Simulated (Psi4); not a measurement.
**NaLi (lithium sodium): HF/3-21G**

What is the vertical ionisation energy of NaLi (lithium sodium) at HF/3-21G? 

Program for the calculation: Psi4 1.11.

**1. The molecule**

The species is NaLi (2 atoms), meant as a singlet with charge 0. As SMILES, `[Li][Na]`. Geometry: the measured bond length.

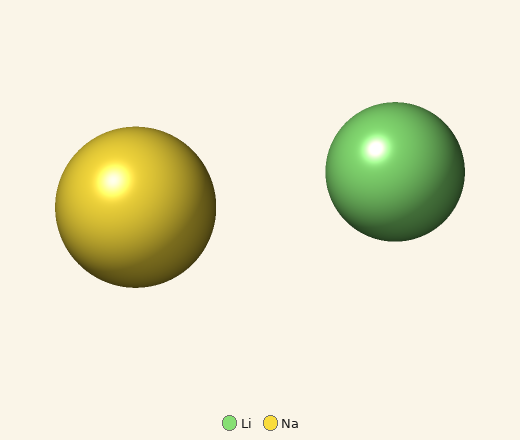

Viewed from a chosen angle; lithium green, sodium yellow.

**2. The energy at HF/3-21G**

File lina.in:

```
memory 1.6 GB

molecule {
  0 1
  Li     0.000000     0.000000     0.000000
  Na     0.000000     0.000000     2.810000
  symmetry c1
}

set basis 3-21G
set reference rhf
set puream true
set e_convergence 1e-09
set d_convergence 1e-08
set scf_type pk

e, wfn = energy('hf', return_wfn=True)
```

Run with:

```console
psi4 -i lina.in -o lina.out -n 1
```

lina.out:

```text
[...]
  Running in c1 symmetry.
[...]
  Nuclear repulsion =    6.214536637761565
[...]
  Multiplicity = 1
[...]
  Nalpha       = 7
  Nbeta        = 7
[...]
    Number of basis functions: 22
[...]
   @RHF iter   1:  -168.23477118503880   -1.97146e-01   1.22318e-03 DIIS/ADIIS
[...]
   @RHF iter   8:  -168.23694616541096   -7.47491e-12   6.55420e-09 DIIS
[...]
    Orbital Energies [Eh]
    ---------------------
    Doubly Occupied:
       1A    -40.202369     2A     -2.756490     3A     -2.428532
       4A     -1.473349     5A     -1.472927     6A     -1.472927
       7A     -0.173111
[...]
  @RHF Final Energy:  -168.23694616541096
   => Energetics <=
    Nuclear Repulsion Energy =              6.2145366377615652
    One-Electron Energy =                -248.9435530001184418
    Two-Electron Energy =                  74.4920701969458889
    Total Energy =                       -168.2369461654109841
[...]
 Multipole Moments:
 ------------------------------------------------------------------------------------
     Multipole            Electronic (a.u.)      Nuclear  (a.u.)        Total (a.u.)
 ------------------------------------------------------------------------------------
 L = 1.  Multiply by 2.5417464519 to convert [e a0] to [Debye]
 Dipole X            :         -0.0000000            0.0000000           -0.0000000
 Dipole Y            :         -0.0000000            0.0000000           -0.0000000
 Dipole Z            :         -1.2144365            1.4523474            0.2379109
 Magnitude           :                                                    0.2379109
[...]
```

Run time: 1.3 s. Hardware: 1 thread of Intel Xeon Platinum 8488C (Sapphire Rapids), shared host; peak memory 0.18 GiB.

**3. The doublet cation at the same level**

File lina.xyz:

```xyz
2
LiNa
Li     0.000000     0.000000     0.000000
Na     0.000000     0.000000     2.810000
```

File lina.py:

```python
import psi4

psi4.set_memory(1600000000)
psi4.set_num_threads(1)
psi4.core.set_output_file('run.log', False)

with open('lina.xyz') as f:
    atoms = ''.join(f.readlines()[2:])
molecule = psi4.geometry('1 2\n' + atoms + 'symmetry c1')

options = {'basis': '3-21G', 'reference': 'uhf', 'puream': True, 'e_convergence': 1e-09, 'd_convergence': 1e-08, 'scf_type': 'pk', 'maxiter': 100}
psi4.set_options(options)

result, w = psi4.energy('hf', return_wfn=True)
print(f'total energy {result:.8f} hartree = {result * 27.211386:.5f} eV')
```

Run with:

```console
python lina.py
```

run.log:

```text
[...]
  Running in c1 symmetry.
[...]
  Nuclear repulsion =    6.214536637761565
[...]
  Multiplicity = 2
[...]
  Nalpha       = 7
  Nbeta        = 6
[...]
    Number of basis functions: 22
[...]
   @UHF iter   1:  -168.06886742479526   -3.12424e-02   2.13268e-03 ADIIS/DIIS
[...]
   @UHF iter  10:  -168.08085878775077   -1.42109e-13   1.27678e-09 DIIS
[...]
   @S^2 Observed:                7.500164944E-01
[...]
    Orbital Energies [Eh]
    ---------------------
    Alpha Occupied:
       1A    -40.419199     2A     -2.971354     3A     -2.650028
       4A     -1.689453     5A     -1.687683     6A     -1.687683
       7A     -0.407200
    Alpha Virtual:
       8A     -0.129531     9A     -0.119958    10A     -0.119958
      11A     -0.094849    12A     -0.059373    13A     -0.059373
      14A     -0.038562    15A     -0.000021    16A      0.009022
      17A      0.009022    18A      0.016752    19A      0.070256
      20A      0.070256    21A      0.079726    22A      0.170358
[...]
  @UHF Final Energy:  -168.08085878775077
   => Energetics <=
    Nuclear Repulsion Energy =              6.2145366377615652
    One-Electron Energy =                -245.9987089775523543
    Two-Electron Energy =                  71.7033135520400151
    Total Energy =                       -168.0808587877507705
  UHF NO Occupations:
  HONO-2 :    5  A 1.9999981
  HONO-1 :    6  A 1.9999967
[...]
 Multipole Moments:
 ------------------------------------------------------------------------------------
     Multipole            Electronic (a.u.)      Nuclear  (a.u.)        Total (a.u.)
 ------------------------------------------------------------------------------------
 L = 1.  Multiply by 2.5417464519 to convert [e a0] to [Debye]
 Dipole X            :         -0.0000000            0.0000000           -0.0000000
 Dipole Y            :          0.0000000            0.0000000            0.0000000
 Dipole Z            :         -2.6133833            1.4523474           -1.1610359
 Magnitude           :                                                    1.1610359
[...]
```

The script printed:

```text
total energy -168.08085879 hartree = -4573.71313 eV
```

It took 1.4 s on 1 thread of Intel Xeon Platinum 8488C (Sapphire Rapids), shared host; peak memory 0.18 GiB.

**4. Results**

At HF/3-21G:

```
                                          quantity          value
                        singlet NaLi: total energy  -168.23695 Eh
                       singlet NaLi: dipole moment         0.60 D
                         singlet NaLi: HOMO energy       -4.71 eV
                         singlet NaLi: LUMO energy        0.24 eV
                       singlet NaLi: HOMO–LUMO gap        4.95 eV
                      doublet cation: total energy  -168.08086 Eh
doublet cation: HOMO energy (highest over α and β)      -11.08 eV
 doublet cation: LUMO energy (lowest over α and β)       -4.05 eV
                              doublet cation: ⟨S²⟩          0.750
vertical ionisation energy (to the doublet cation)       4.247 eV
```

**Reading.** Removing an electron at fixed nuclei costs 4.25 eV (98 kcal/mol). −ε(HOMO) before ionisation, 4.71 eV, is 0.46 eV above this ionisation energy.
